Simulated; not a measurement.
# RuPb2 (element-swapped structure): how the settings move a single-point run

Aim: see which settings change the result for RuPb2 (element-swapped structure), by how much, and at what cost.

Program: an electronic-structure code. Level of theory: reference: DFT r2SCAN, plane waves, PAW, scalar-relativistic, no spin polarisation. These are calculated values, not measurements.

### Step 1. The starting structure

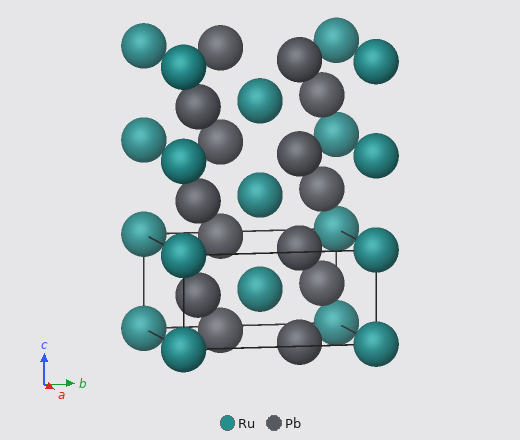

Start, viewed slightly off an axis; ruthenium teal, lead dark grey. 1×1×3 cells are drawn. Atoms on the faces are drawn again on the opposite ones.

Coordinates:

```
CELL_PARAMETERS angstrom
6.09772 0.00000 0.00000
0.00000 6.86359 0.00000
0.00000 0.00000 3.29555
ATOMIC_POSITIONS crystal
Ru 0.00000 0.00000 0.00000
Ru 0.50000 0.50000 0.50000
Pb 0.18480 0.35960 0.00000
Pb 0.81520 0.64040 0.00000
Pb 0.68480 0.14040 0.50000
Pb 0.31520 0.85960 0.50000
```

### Step 2. The reference run

input.yaml reads:

```yaml
crystal:
  lattice:
    - [6.09771726, 0.0, 0.0]
    - [0.0, 6.86358853, 0.0]
    - [0.0, 0.0, 3.29554514]
  atoms:
    - { symbol: Ru, position: [0.0, 0.0, 0.0] }
    - { symbol: Ru, position: [0.5, 0.5, 0.5] }
    - { symbol: Pb, position: [0.1848, 0.3596, 0.0] }
    - { symbol: Pb, position: [0.8152, 0.6404, 0.0] }
    - { symbol: Pb, position: [0.6848, 0.1404, 0.5] }
    - { symbol: Pb, position: [0.3152, 0.8596, 0.5] }
  symmetry: { tolerance: 0.0003 }
kpoints:
  mp_grid: { grid: [3, 3, 6], shift: [0, 0, 0] }
magnetization:
  spin_polarized: false
scf:
  occupations: { method: fermi_dirac }
hamiltonian:
  pseudopotentials: { kind: paw }
  xc: r2scan
basis:
  ecutwfc: 500
output:
  forces: true
  stress: true
  eigenvalues: true
  write_density: true
  write_potential: true
  elf: true
  volumetric_format: npy
```

Run with:

```
$ dft run input.yaml --threads 1 --pin off --max-ram 2560MiB --backend cpu --events-out ev --progress --plain --runs-dir out
```

Output (excerpt; [...] marks lines left out):

```text
Warning: RAYON_NUM_THREADS=1 ignored (pool sized by the plan → 1); use --threads N
[...]
Pseudopotentials: kind: paw
Pseudopotential: Ru, paw, valence charge 16, recommended cutoff 500 eV (meta_gga), Ru.paw
Pseudopotential: Pb, paw, valence charge 14, recommended cutoff 500 eV (meta_gga), Pb.paw
Functional definition: r2SCAN
[...]
Crystal: 6 atoms, lattice volume = 137.926 Å³
Basis set: ecut = 500 eV, 3495 PW (Γ), exchange–correlation on 180×216×100 points (64 copies of the dense FFT grid, shifted against one another)
Bands: 53, of which v1, the nominal top of the filled ones, is band 44 counted from 1 (43 counted from 0)
Symmetry: 8 space group operations
Space group: Pnnm (ITA 58), of the structure as read, at distance tolerance 1.6e-3 Å
k-points: 16 of 54
[...]
SCF iter   1: F=—  HF=-59462.608590 eV  |F-HF|=—  |Δ(HF+E_count)|=         —  Δρ=1.14e-2  dr2=8.95e-2  dr2_τ=4.68e-2  ethr=1.77e-3  ⟨swp⟩=8.5  Hψ=3695  notcnv=0  defer=7
[...]
SCF iter   9: F=-59462.645214 eV  HF=-59462.645214 eV  |F-HF|=2.45e-9  |Δ(HF+E_count)|=   2.61e-8  Δρ=2.22e-6  dr2=7.05e-9  dr2_τ=2.11e-10  ethr=1.14e-10  ⟨swp⟩=15.7  Hψ=6434  notcnv=0
[...]
SCF converged after 9 iterations
Free energy (F): -59462.645214 eV
[...]
E sigma→0 (E₀):  -59462.575995 eV
Entropy (-TS):   -0.138438 eV (-23.073 meV/atom)
Fermi energy:    13.776926 eV
[...]
--- Forces (eV/Å), atoms counted from 1 ---
  atom   1  Ru    -0.00000000     0.00000000     0.00000000
  atom   2  Ru     0.00000000     0.00000000     0.00000000
  atom   3  Pb     0.69278378    -0.56433922     0.00000000
  atom   4  Pb    -0.69278378     0.56433922     0.00000000
  atom   5  Pb     0.69278378     0.56433922     0.00000000
  atom   6  Pb    -0.69278378    -0.56433922     0.00000000
[...]
--- Stress (GPa, compression-positive) ---
        7.717939       0.000000       0.000000
        0.000000       4.453607       0.000000
        0.000000       0.000000       2.778341
  P = ⅓ Tr σ = 4.9833 GPa (49.833 kbar)
--- Band table (eV; the first three rows and the last of 16) ---
[...]
```

It took 19 s on 1 thread of Intel Xeon 6975P-C (Granite Rapids), shared host; peak memory 0.75 GiB.

### Step 3. Variant: xc rpbe

Changes to input.yaml since step 2:

```diff
@@ -21,3 +21,3 @@
   pseudopotentials: { kind: paw }
-  xc: r2scan
+  xc: rpbe
 basis:
@@ -28,5 +28 @@
   eigenvalues: true
-  write_density: true
-  write_potential: true
-  elf: true
-  volumetric_format: npy
```

Run with:

```
$ dft run input.yaml --threads 1 --pin off --max-ram 2560MiB --backend cpu --events-out ev --progress --plain --runs-dir out
```

Output (excerpt; [...] marks lines left out):

```text
Warning: RAYON_NUM_THREADS=1 ignored (pool sized by the plan → 1); use --threads N
[...]
[... 1 set-up line as earlier in the session ...]
Pseudopotential: Ru, paw, valence charge 16, recommended cutoff 420 eV (normal), Ru.paw
Pseudopotential: Pb, paw, valence charge 14, recommended cutoff 420 eV (normal), Pb.paw
Functional definition: RPBE
[...]
Crystal: 6 atoms, lattice volume = 137.926 Å³
Basis set: ecut = 500 eV, 3495 PW (Γ), exchange–correlation on 90×108×50 points (8 copies of the dense FFT grid, shifted against one another)
Bands: 53, of which v1, the nominal top of the filled ones, is band 44 counted from 1 (43 counted from 0)
[... 2 set-up lines as earlier in the session ...]
k-points: 16 of 54
[...]
SCF iter   1: F=—  HF=-59455.692204 eV  |F-HF|=—  |Δ(HF+E_count)|=         —  Δρ=7.67e-3  dr2=4.42e-2  ethr=1.77e-3  ⟨swp⟩=8.8  Hψ=3707  notcnv=0  defer=6
[...]
SCF iter   7: F=-59455.685382 eV  HF=-59455.685382 eV  |F-HF|=1.41e-8  |Δ(HF+E_count)|=   2.06e-7  Δρ=4.08e-6  dr2=2.50e-8  ethr=1.14e-10  ⟨swp⟩=10.7  Hψ=4051  notcnv=0
[...]
SCF converged after 7 iterations
Free energy (F): -59455.685382 eV
[...]
E sigma→0 (E₀):  -59455.609540 eV
Entropy (-TS):   -0.151684 eV (-25.281 meV/atom)
Fermi energy:    13.998676 eV
[...]
--- Forces (eV/Å), atoms counted from 1 ---
  atom   1  Ru     0.00000000     0.00000000     0.00000000
  atom   2  Ru     0.00000000     0.00000000     0.00000000
  atom   3  Pb     0.52539328    -0.62418660     0.00000000
  atom   4  Pb    -0.52539328     0.62418660     0.00000000
  atom   5  Pb     0.52539328     0.62418660     0.00000000
  atom   6  Pb    -0.52539328    -0.62418660     0.00000000
[...]
--- Stress (GPa, compression-positive) ---
       13.142396       0.000000       0.000000
        0.000000       9.542330       0.000000
        0.000000       0.000000       7.105634
  P = ⅓ Tr σ = 9.9301 GPa (99.301 kbar)
--- Band table (eV; the first three rows and the last of 16) ---
[...]
```

Wall time 6.2 s (1 thread of Intel Xeon 6975P-C (Granite Rapids), shared host); peak memory 0.51 GiB.

After a change of functional the difference of the totals has no physical meaning; the pressure goes from 5.0 to 9.9 GPa and the largest force goes from 0.89 to 0.82 eV/Å. At this fixed cell a higher pressure means that this functional prefers a larger volume than the reference.

### Step 4. Variant: occupations.method methfessel_paxton, occupations.width 0.2, eigensolver.kind davidson, ecutrho_ratio 8, basis.precision f64

Changes to input.yaml since step 2:

```diff
@@ -18,3 +18,4 @@
 scf:
-  occupations: { method: fermi_dirac }
+  occupations: { method: methfessel_paxton, width: 0.2 }
+  eigensolver: { kind: davidson }
 hamiltonian:
@@ -24,2 +25,4 @@
   ecutwfc: 500
+  ecutrho_ratio: 8
+  precision: f64
 output:
@@ -28,5 +31 @@
   eigenvalues: true
-  write_density: true
-  write_potential: true
-  elf: true
-  volumetric_format: npy
```

Run with:

```
$ dft run input.yaml --threads 1 --pin off --max-ram 2560MiB --backend cpu --events-out ev --progress --plain --runs-dir out
```

Output (excerpt; [...] marks lines left out):

```text
Warning: RAYON_NUM_THREADS=1 ignored (pool sized by the plan → 1); use --threads N
[...]
[... 4 set-up lines as earlier in the session ...]
[...]
Crystal: 6 atoms, lattice volume = 137.926 Å³
Basis set: ecut = 500 eV, 3495 PW (Γ), exchange–correlation on 256×288×144 points (64 copies of the dense FFT grid, shifted against one another)
Bands: 53, of which v1, the nominal top of the filled ones, is band 44 counted from 1 (43 counted from 0)
[... 2 set-up lines as earlier in the session ...]
k-points: 16 of 54
[...]
SCF converged after 8 iterations
Stability not checked: this state was not tested for a lower state beside it, because cold or Methfessel-Paxton smearing, or corrected tetrahedra, fill the levels in a way that the test cannot read (fill_not_monotonic; see scf.lower_state_search)
Free energy (F): -59462.577420 eV
[...]
E sigma→0 (E₀):  -59462.577406 eV
Entropy (-TS):   -0.000058 eV (-0.010 meV/atom)
Fermi energy:    13.778167 eV
[...]
--- Forces (eV/Å), atoms counted from 1 ---
  atom   1  Ru    -0.00000000    -0.00000000     0.00000000
  atom   2  Ru     0.00000000     0.00000000     0.00000000
  atom   3  Pb     0.72587443    -0.56093051     0.00000000
  atom   4  Pb    -0.72587443     0.56093051     0.00000000
  atom   5  Pb     0.72587443     0.56093051     0.00000000
  atom   6  Pb    -0.72587443    -0.56093051     0.00000000
[...]
--- Stress (GPa, compression-positive) ---
        7.681347       0.000000       0.000000
        0.000000       4.232278       0.000000
        0.000000       0.000000       2.704693
  P = ⅓ Tr σ = 4.8728 GPa (48.728 kbar)
--- Band table (eV; the first three rows and the last of 16) ---
[...]
```

It took 21 s on 1 thread of Intel Xeon 6975P-C (Granite Rapids), shared host; peak memory 1.3 GiB.

Changing the smearing, solver, numerical grids and arithmetic precision moves the energy by -0.2 meV/atom (σ→0 values), and the largest force goes from 0.89 to 0.92 eV/Å.

### Step 5. Variant: spin_polarized left out

Changes to input.yaml since step 2:

```diff
@@ -15,4 +15,2 @@
   mp_grid: { grid: [3, 3, 6], shift: [0, 0, 0] }
-magnetization:
-  spin_polarized: false
 scf:
```

Run with:

```
$ dft run input.yaml --threads 1 --pin off --max-ram 2560MiB --backend cpu --events-out ev --progress --plain --runs-dir out
```

Output (excerpt; [...] marks lines left out):

```text
Warning: RAYON_NUM_THREADS=1 ignored (pool sized by the plan → 1); use --threads N
[...]
[... 4 set-up lines as earlier in the session ...]
[...]
Crystal: 6 atoms, lattice volume = 137.926 Å³
Basis set: ecut = 500 eV, 3495 PW (Γ), exchange–correlation on 180×216×100 points (64 copies of the dense FFT grid, shifted against one another)
Bands: 53, of which v1, the nominal top of the filled ones, is band 44 counted from 1 (43 counted from 0)
[... 2 set-up lines as earlier in the session ...]
k-points: 16 of 54
[...]
SCF iter   1: F=—  HF=-59462.608590 eV  |F-HF|=—  |Δ(HF+E_count)|=         —  Δρ=1.14e-2  dr2=8.95e-2  dr2_τ=4.68e-2  ethr=1.77e-3  ⟨swp⟩=8.5  Hψ=3695  notcnv=0  defer=7
[...]
SCF iter   9: F=-59462.645214 eV  HF=-59462.645214 eV  |F-HF|=2.45e-9  |Δ(HF+E_count)|=   2.61e-8  Δρ=2.22e-6  dr2=7.05e-9  dr2_τ=2.11e-10  ethr=1.14e-10  ⟨swp⟩=15.7  Hψ=6434  notcnv=0
[...]
SCF converged after 9 iterations
Free energy (F): -59462.645214 eV
[...]
E sigma→0 (E₀):  -59462.575995 eV
Entropy (-TS):   -0.138438 eV (-23.073 meV/atom)
Fermi energy:    13.776926 eV
[...]
--- Forces (eV/Å), atoms counted from 1 ---
  atom   1  Ru    -0.00000000     0.00000000     0.00000000
  atom   2  Ru     0.00000000     0.00000000     0.00000000
  atom   3  Pb     0.69278378    -0.56433922     0.00000000
  atom   4  Pb    -0.69278378     0.56433922     0.00000000
  atom   5  Pb     0.69278378     0.56433922     0.00000000
  atom   6  Pb    -0.69278378    -0.56433922     0.00000000
[...]
--- Stress (GPa, compression-positive) ---
        7.717939       0.000000       0.000000
        0.000000       4.453607       0.000000
        0.000000       0.000000       2.778341
  P = ⅓ Tr σ = 4.9833 GPa (49.833 kbar)
--- Band table (eV; the first three rows and the last of 16) ---
[...]
```

Wall time 19 s (1 thread of Intel Xeon 6975P-C (Granite Rapids), shared host); peak memory 0.75 GiB.

With the changed spin polarisation the energy stays within 0.5 meV/atom: both runs are without spin polarisation.

### Step 6. Again, with mp_grid.grid [4, 4, 9]

Changes to input.yaml since step 2:

```diff
@@ -14,3 +14,3 @@
 kpoints:
-  mp_grid: { grid: [3, 3, 6], shift: [0, 0, 0] }
+  mp_grid: { grid: [4, 4, 9], shift: [0, 0, 0] }
 magnetization:
```

Run with:

```
$ dft run input.yaml --threads 1 --pin off --max-ram 2560MiB --backend cpu --events-out ev --progress --plain --runs-dir out
```

Output (excerpt; [...] marks lines left out):

```text
Warning: RAYON_NUM_THREADS=1 ignored (pool sized by the plan → 1); use --threads N
[...]
[... 4 set-up lines as earlier in the session ...]
[...]
Crystal: 6 atoms, lattice volume = 137.926 Å³
Basis set: ecut = 500 eV, 3495 PW (Γ), exchange–correlation on 180×216×100 points (64 copies of the dense FFT grid, shifted against one another)
Bands: 53, of which v1, the nominal top of the filled ones, is band 44 counted from 1 (43 counted from 0)
[... 2 set-up lines as earlier in the session ...]
k-points: 45 of 144
[...]
SCF iter   1: F=—  HF=-59462.629977 eV  |F-HF|=—  |Δ(HF+E_count)|=         —  Δρ=1.13e-2  dr2=9.66e-2  dr2_τ=4.73e-2  ethr=1.77e-3  ⟨swp⟩=8.4  Hψ=10295  notcnv=0  defer=20
[...]
SCF iter   9: F=-59462.665893 eV  HF=-59462.665893 eV  |F-HF|=5.00e-9  |Δ(HF+E_count)|=   7.01e-8  Δρ=3.02e-6  dr2=1.63e-8  dr2_τ=7.41e-10  ethr=1.14e-10  ⟨swp⟩=15.9  Hψ=18741  notcnv=0
[...]
SCF converged after 9 iterations
Free energy (F): -59462.665893 eV
[...]
E sigma→0 (E₀):  -59462.596569 eV
Entropy (-TS):   -0.138647 eV (-23.108 meV/atom)
Fermi energy:    13.784576 eV
[...]
--- Forces (eV/Å), atoms counted from 1 ---
  atom   1  Ru    -0.00000000     0.00000000     0.00000000
  atom   2  Ru     0.00000000     0.00000000     0.00000000
  atom   3  Pb     0.71132634    -0.56863916     0.00000000
  atom   4  Pb    -0.71132634     0.56863916     0.00000000
  atom   5  Pb     0.71132634     0.56863916     0.00000000
  atom   6  Pb    -0.71132634    -0.56863916     0.00000000
[...]
--- Stress (GPa, compression-positive) ---
        7.540745       0.000000       0.000000
        0.000000       4.330289       0.000000
        0.000000       0.000000       2.851609
  P = ⅓ Tr σ = 4.9075 GPa (49.075 kbar)
--- Band table (eV; the first three rows and the last of 45) ---
[...]
```

Wall time 41 s (1 thread of Intel Xeon 6975P-C (Granite Rapids), shared host); peak memory 0.87 GiB.

Changing the k-point mesh moves the energy by -3.4 meV/atom. The energy is not variational in the mesh, so the sign tells nothing. Cost: 41 s against 19 s.

### Step 7. All runs together

```csv
run,ending,energy change,pressure (GPa),gap (eV),force (eV/Å),cycles,time
reference,converged,0,5.0,0.00,0.89,9,19 s
1: xc rpbe,converged,not comparable,9.9,0.00,0.82,7,6.2 s
"2: occupations.method methfessel_paxton, occupations.width 0.2, eigensolver.kind davidson, ecutrho_ratio 8, basis.precision f64",converged,-0.2 meV/atom (σ→0),4.9,0.00,0.92,8,21 s
3: spin_polarized left out,converged,0.0 meV/atom,5.0,0.00,0.89,9,19 s
"4: mp_grid.grid [4, 4, 9]",converged,-3.4 meV/atom,4.9,0.00,0.91,9,41 s
```

Times don't compare one to one where runs were asked for different outputs or read a saved state (see the inputs); cycles may leave out searches for a lower state.

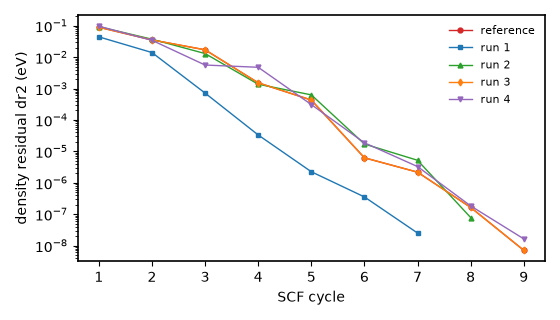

Residual by cycle in the longest SCF loop of each run; runs are numbered as in the table.

What this shows: The pressure spans 4.9 to 9.9 GPa over the reference and the converged variants that are taken as comparable (the table has all).

The reference is no final answer either: it is run without spin, though an odd electron count or open d shells could carry moments; its mesh is coarse for a cell with so small a gap or none; the structure is made up and not relaxed.
